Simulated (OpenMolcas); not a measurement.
**Excited-state calculation, with input and output: SiH2Cl2 (part 1 of 3)**

System: SiH2Cl2, SMILES Cl[SiH2]Cl.
Method: CASSCF/ANO-S-VDZ (OpenMolcas 26.06).

The geometry comes from this level: PBE0-D4/def2-TZVP.

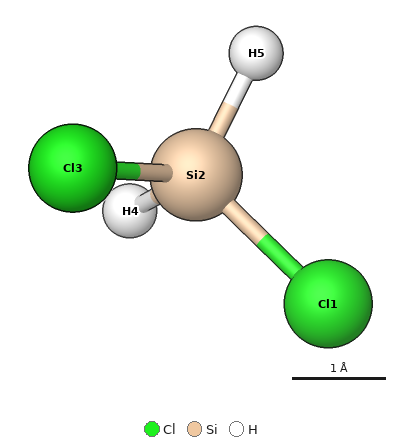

Fig. 1: The input geometry (ball-and-stick view, seen at a tilt; atoms are numbered from 1 in the order of the input). Bond lengths as drawn: Cl–Si 2.04 Å and H–Si 1.48 Å.

**Results in brief**

| quantity | value |
| --- | --- |
| outcome | converged |
| total energy | −1209.113530 hartree |
| CASSCF energy | −1209.113530 hartree |
| basis functions | 43 |
| hardware | 1 thread of Intel Xeon @ 2.50GHz (Skylake/Cascade Lake), 160 GiB of memory available, shared host |
| wall time | 11 s |
| peak memory | 0.38 GiB |

**Notes**

Further notes kept with the run: an active orbital turned away from the chosen space.

**The input**
```
>>> EXPORT MOLCAS_PRINT=2

&GATEWAY
  Coord=input.xyz
  Basis=ANO-S-MB
  Group=NoSym

&SEWARD

&RASSCF
  FileOrb=$CurrDir/step1.LocOrb
  Alter=3
  1 19 23
  1 22 24
  1 26 29
  Spin=1
  Nactel=6 0 0
  Inactive=22
  Ras2=6
  CIRoot=2 2 1
  OrbListing=Nothing
>>> COPY $Project.RunFile RUNFIL1
>>> COPY $Project.RasOrb INPORB

&GATEWAY
  Coord=input.xyz
  Basis=ANO-S-VDZ
  Group=NoSym

&SEWARD
>>> COPY $Project.RunFile RUNFIL2

&EXPBAS

&RASSCF
  FileOrb=$Project.ExpOrb
  Spin=1
  Nactel=6 0 0
  Inactive=22
  Ras2=6
  CIRoot=2 2 1
  OrbListing=Nothing
```

**File input.xyz**
```
5

Cl    -1.036100    -0.393400     1.609300
Si     0.136800    -0.071700    -0.028900
Cl    -0.799200     1.196800    -1.324000
H      0.352000    -1.362200    -0.711200
H      1.396500     0.556600     0.413400
```

Launch command:
```bash
export MOLCAS_MEM=1860
pymolcas step2.inp > step2.log
```

**Log**
```
--- Start Module: gateway ---

                                              &GATEWAY

                       available to each process: 1.9 GB of memory, 1 thread

++    Symmetry information:
      ---------------------

                    Character Table for C1

                             E
                    a        1  x, y, xy, Rz, z, xz, Ry, yz, Rx, I
--

++    Basis set information:
      ----------------------

      Basis set label: CL.ANO-S...3S2P.

      Electronic valence basis set:
      ------------------
      Associated Effective Charge  17.000000 au
      Associated Actual Charge     17.000000 au
      Nuclear Model: Point charge

      Shell  nPrim  nBasis  Cartesian Spherical Contaminant
         s      13       3        X
         p      10       2        X

      Basis set label: SI.ANO-S...3S2P.

      Electronic valence basis set:
      ------------------
      Associated Effective Charge  14.000000 au
      Associated Actual Charge     14.000000 au
      Nuclear Model: Point charge

      Shell  nPrim  nBasis  Cartesian Spherical Contaminant
         s      13       3        X
         p      10       2        X

      Basis set label: CL.ANO-S...3S2P.

      Electronic valence basis set:
      ------------------
      Associated Effective Charge  17.000000 au
      Associated Actual Charge     17.000000 au
      Nuclear Model: Point charge

      Shell  nPrim  nBasis  Cartesian Spherical Contaminant
         s      13       3        X
         p      10       2        X

      Basis set label: H.ANO-S...1S.

      Electronic valence basis set:
      ------------------
      Associated Effective Charge   1.000000 au
      Associated Actual Charge      1.000000 au
      Nuclear Model: Point charge

      Shell  nPrim  nBasis  Cartesian Spherical Contaminant
         s       7       1        X
--

++    Molecular structure info:
      -------------------------

                    ************************************************
                    **** Cartesian Coordinates / bohr, angstrom ****
                    ************************************************

     Center  Label                x              y              z                     x              y              z
        1      CL1             -1.957945      -0.743418       3.041136             -1.036100      -0.393400       1.609300
        2      SI2              0.258515      -0.135493      -0.054613              0.136800      -0.071700      -0.028900
        3      CL3             -1.510269       2.261624      -2.501997             -0.799200       1.196800      -1.324000
        4      H4               0.665184      -2.574185      -1.343973              0.352000      -1.362200      -0.711200
        5      H5               2.639003       1.051822       0.781213              1.396500       0.556600       0.413400

                    ***************************************
                    *    InterNuclear Distances / bohr    *
                    ***************************************

               1 CL1           2 SI2           3 CL3           4 H4            5 H5
    1 CL1      0.000000
    2 SI2      3.855636        0.000000
    3 CL3      6.321157        3.855445        0.000000
    4 H4       5.427863        2.788377        5.427584        0.000000
    5 H5       5.427897        2.788377        5.427665        4.643307        0.000000

                    *******************************************
                    *    InterNuclear Distances / angstrom    *
                    *******************************************

               1 CL1           2 SI2           3 CL3           4 H4            5 H5
    1 CL1      0.000000
    2 SI2      2.040315        0.000000
    3 CL3      3.345012        2.040214        0.000000
    4 H4       2.872301        1.475546        2.872154        0.000000
    5 H5       2.872320        1.475545        2.872197        2.457132        0.000000

                    **************************************
                    *    Valence Bond Angles / degree    *
                    **************************************
                          Atom centers                 Phi
                      4 H4       2 SI2      5 H5       112.74
--

            Nuclear Potential Energy            191.96342094 au

--- Stop Module: gateway /rc=_RC_ALL_IS_WELL_ ---

--- Start Module: seward ---

                                              &SEWARD

                       available to each process: 1.9 GB of memory, 1 thread

               SEWARD will generate:
                  Multipole Moment integrals up to order  2
                  Kinetic Energy integrals
                  Nuclear Attraction integrals (point charge)
                  One-Electron Hamiltonian integrals
                  Velocity integrals
                  Orbital angular momentum around ( -1.1079   0.4780   0.1677 )
                  Velocity quadrupole around ( -1.1079   0.4780   0.1677 )
                  Two-Electron Repulsion integrals

                   Integrals are discarded if absolute value <: 1.00E-14
                   Integral cutoff threshold is set to       <: 1.00E-16

            Nuclear Potential Energy            191.96342094 au

      Basis set specifications :
      Symmetry species         a
      Basis functions           29

--- Stop Module: seward /rc=_RC_ALL_IS_WELL_ ---
--- Module seward spent 1 second ---

--- Start Module: rasscf ---

                                              &RASSCF

                       available to each process: 1.9 GB of memory, 1 thread

      Header of the ONEINT file:
      --------------------------

      OrdInt status: non-squared

      Cartesian coordinates in angstrom:
      -----------------------------------------------------
      No.  Label        X            Y            Z
      -----------------------------------------------------
       1   CL1       -1.03610000  -0.39340000   1.60930000
       2   SI2        0.13680000  -0.07170000  -0.02890000
       3   CL3       -0.79920000   1.19680000  -1.32400000
       4   H4         0.35200000  -1.36220000  -0.71120000
       5   H5         1.39650000   0.55660000   0.41340000
      -----------------------------------------------------
      Nuclear repulsion energy =  191.96342094

++    Wave function specifications:
      -----------------------------

      Number of closed shell electrons          44
      Number of electrons in active shells       6
      Max number of holes in RAS1 space          0
      Max nr of electrons in RAS3 space          0
      Number of inactive orbitals               22
      Number of active orbitals                  6
      Number of secondary orbitals               1
      Spin quantum number                      0.0
      State symmetry                             1
--

++    Orbital specifications:
      -----------------------

      Symmetry species                           1
                                                 a
      Frozen orbitals                            0
      Inactive orbitals                         22
      Active orbitals                            6
      RAS1 orbitals                              0
      RAS2 orbitals                              6
      RAS3 orbitals                              0
      Secondary orbitals                         1
      Deleted orbitals                           0
      Number of basis functions                 29
--

++    CI expansion specifications:
      ----------------------------

      Number of CSFs                           175
      Number of spin combinations              210
      Number of determinants                   400
      Number of root(s) required                 2
      Root chosen for geometry opt.              2
      CI roots used                              1     2
      weights                                0.500 0.500
      highest root included in the CI            2
      max. size of the explicit Hamiltonian    175
--

++    Optimization specifications:
      ----------------------------

      RASSCF algorithm: Conventional
      Maximum number of macro iterations       200
      Maximum number of SX iterations          100
      Threshold for RASSCF energy            1.000E-08
      Threshold for max MO rotation          1.000E-01
      Threshold for max BLB element          1.000E-04
      Level shift parameter                  5.000E-01
      Make Quasi-Newton update
--

      The MO-coefficients are taken from the file:
      step1.LocOrb
      Title:Localised orbitals

      Total molecular charge    0.00

      Molecular orbitals exchanged:
        In symmetry  1 :  19  23
        In symmetry  1 :  22  24
        In symmetry  1 :  26  29

      ************************************************************************************************************************
      *                                            Wave function control section                                             *
      ************************************************************************************************************************

                                         RASSCF iterations: Energy and convergence statistics
                                         ----------------------------------------------------

          iter iter root      energy       change     param      element    value   shift minimum  type update hh:mm:ss
 Nr of preliminary CI iterations:   1
      Total energies have been shifted. Add                -1000.00 au
        1   1   23    0  -208.81682007    0.00E+00  -8.43E-02   21  27 1 -4.54E-02*  0.22   0.00    SX    NO    0:00:00
        2   1   20    0  -208.82410321   -7.28E-03*  4.69E-01*  18  24 1 -1.17E-02*  0.21   0.00    SX    NO    0:00:00
        3   1   21    0  -208.82820193   -4.10E-03* -5.63E-01*  27  29 1 -6.13E-03*  0.20   0.00    SX    NO    0:00:00
        4   1   12    0  -208.83391034   -5.71E-03* -2.55E-01*  27  29 1 -5.18E-03*  0.21   0.00    SX    NO    0:00:00
        5   1   12    0  -208.83605998   -2.15E-03* -1.33E-01*  21  27 1 -6.11E-03*  0.21   1.74    LS   YES    0:00:00
        6   1   12    0  -208.83660598   -5.46E-04* -6.78E-02   21  27 1 -7.78E-03*  0.21   1.55    QN   YES    0:00:00
        7   1   11    0  -208.83699881   -3.93E-04* -5.69E-02   21  27 1 -3.73E-03*  0.21   2.01    LS   YES    0:00:00
        8   1   11    0  -208.83713093   -1.32E-04* -4.47E-02   18  27 1 -3.37E-03*  0.20   1.25    QN   YES    0:00:00
        9   1   11    0  -208.83728095   -1.50E-04* -5.65E-02   27  29 1 -1.92E-03*  0.20   2.50    LS   YES    0:00:00
       10   1   11    0  -208.83738949   -1.09E-04* -9.67E-02   21  27 1  4.28E-03*  0.20   1.69    QN   YES    0:00:00
       11   1   11    0  -208.83752445   -1.35E-04* -1.51E-01*  21  27 1  3.81E-03*  0.20   2.37    QN   YES    0:00:00
       12   1   11    0  -208.83765016   -1.26E-04*  2.53E-02   18  27 1  2.72E-03*  0.20   1.14    QN   YES    0:00:00
       13   1   10    0  -208.83767609   -2.59E-05* -7.18E-03   18  27 1  1.13E-03*  0.20   1.47    QN   YES    0:00:00
       14   1    9    0  -208.83768259   -6.50E-06* -4.90E-03   21  27 1 -4.22E-04*  0.20   1.11    QN   YES    0:00:00
       15   1    9    0  -208.83768337   -7.78E-07* -1.10E-03   21  27 1 -1.94E-04*  0.20   1.42    QN   YES    0:00:00
       16   1    8    0  -208.83768362   -2.50E-07*  1.06E-03   18  27 1 -7.52E-05   0.20   1.32    QN   YES    0:00:00
       17   1    8    0  -208.83768371   -9.62E-08*  3.67E-03   21  27 1  8.24E-05   0.20   2.50    QN   YES    0:00:00
       18   1    8    0  -208.83768393   -2.17E-07*  9.24E-03   21  27 1  1.45E-04*  0.20   2.36    QN   YES    0:00:00
       19   1    9    0  -208.83768439   -4.66E-07*  8.44E-02   18  27 1  2.03E-04*  0.20   2.50    QN   YES    0:00:00
       20   1   11    0  -208.83770503   -2.06E-05*  9.67E-02   18  27 1  1.23E-03*  0.20   2.50    LS   YES    0:00:00
       21   1   12    0  -208.83783419   -1.29E-04*  1.07E-01*  18  27 1  2.71E-03*  0.20   2.50    LS   YES    0:00:00
       22   1   12    0  -208.83819945   -3.65E-04*  1.34E-01*  18  27 1  4.68E-03*  0.20   2.50    QN   YES    0:00:00
       23   1   11    0  -208.83779066    4.09E-04*  1.05E-01*  18  27 1  1.89E-03*  0.20  -0.50    LS   YES    0:00:00
       24   1   12    0  -208.83807823   -2.88E-04*  1.14E-01*  18  27 1  4.03E-03*  0.20   2.50    LS   YES    0:00:00
       25   1   12    0  -208.83864192   -5.64E-04*  1.73E-01*  18  27 1  6.65E-03*  0.20   2.50    QN   YES    0:00:00
       26   1   12    0  -208.83790272    7.39E-04*  1.27E-01*  18  27 1  2.18E-03*  0.20  -0.50    LS   YES    0:00:00
       27   1   12    0  -208.83839045   -4.88E-04*  1.31E-01*  18  27 1  5.38E-03*  0.20   2.50    LS   YES    0:00:00
       28   1   12    0  -208.83913814   -7.48E-04*  2.52E-01*  18  27 1  8.94E-03*  0.20   2.50    QN   YES    0:00:00
       29   1   12    0  -208.83792150    1.22E-03*  1.64E-01*  18  27 1  1.70E-03*  0.20  -0.50    LS   YES    0:00:00
       30   1   12    0  -208.83862731   -7.06E-04*  1.56E-01*  18  27 1  6.25E-03*  0.20   2.50    LS   YES    0:00:00
       31   1   12    0  -208.83950767   -8.80E-04*  4.07E-01*  18  27 1  1.09E-02*  0.20   2.28    QN   YES    0:00:00
       32   1   13    0  -208.83906133    4.46E-04*  1.15E-01*  18  27 1  1.98E-02*  0.19   0.47    LS   YES    0:00:00
       33   1   13    0  -208.83988459   -8.23E-04*  3.76E-02   18  27 1  1.81E-02*  0.19   1.85    SX   YES    0:00:00
       34   1   12    0  -208.84101413   -1.13E-03*  3.61E-02   18  27 1  7.31E-03*  0.19   2.10    LS   YES    0:00:00
       35   1   12    0  -208.84143670   -4.23E-04*  5.40E-02   16  27 1  4.01E-03*  0.19   1.15    QN   YES    0:00:00
       36   1   12    0  -208.84158726   -1.51E-04*  8.38E-02   18  26 1  2.10E-03*  0.19   0.83    QN   YES    0:00:00
       37   1   12    0  -208.84149841    8.89E-05*  3.59E-02   18  26 1  3.45E-03*  0.19   0.33    LS   YES    0:00:00
       38   1   12    0  -208.84160028   -1.02E-04* -2.06E-02   18  26 1  2.91E-03*  0.19   1.56    SX   YES    0:00:00
       39   1   11    0  -208.84171962   -1.19E-04* -2.12E-02   18  24 1 -1.15E-03*  0.19   2.10    LS   YES    0:00:00
       40   1   11    0  -208.84176484   -4.52E-05*  1.47E-02   18  26 1 -1.46E-03*  0.19   1.07    QN   YES    0:00:00
       41   1   10    0  -208.84179785   -3.30E-05* -9.68E-03   18  26 1 -1.22E-03*  0.19   1.60    QN   YES    0:00:00
       42   1   10    0  -208.84181538   -1.75E-05* -1.02E-02   18  26 1 -6.63E-04*  0.19   1.69    QN   YES    0:00:00
       43   1   10    0  -208.84182761   -1.22E-05*  1.29E-02   19  24 1 -5.52E-04*  0.19   1.84    QN   YES    0:00:00
       44   1   10    0  -208.84183908   -1.15E-05*  1.84E-02   19  26 1 -6.43E-04*  0.19   1.98    QN   YES    0:00:00
       45   1   10    0  -208.84185246   -1.34E-05*  2.73E-02   18  26 1  6.39E-04*  0.19   2.08    QN   YES    0:00:00
       46   1   10    0  -208.84186960   -1.71E-05*  3.53E-02   27  29 1  6.12E-04*  0.19   2.04    QN   YES    0:00:00
       47   1   10    0  -208.84188917   -1.96E-05* -3.29E-02   27  29 1  5.33E-04*  0.19   1.89    QN   YES    0:00:00
       48   1   10    0  -208.84190545   -1.63E-05*  1.70E-02   19  26 1  6.55E-04*  0.19   1.66    QN   YES    0:00:00
       49   1   10    0  -208.84191372   -8.27E-06*  3.26E-03   19  26 1  3.89E-04*  0.19   1.46    QN   YES    0:00:00
```
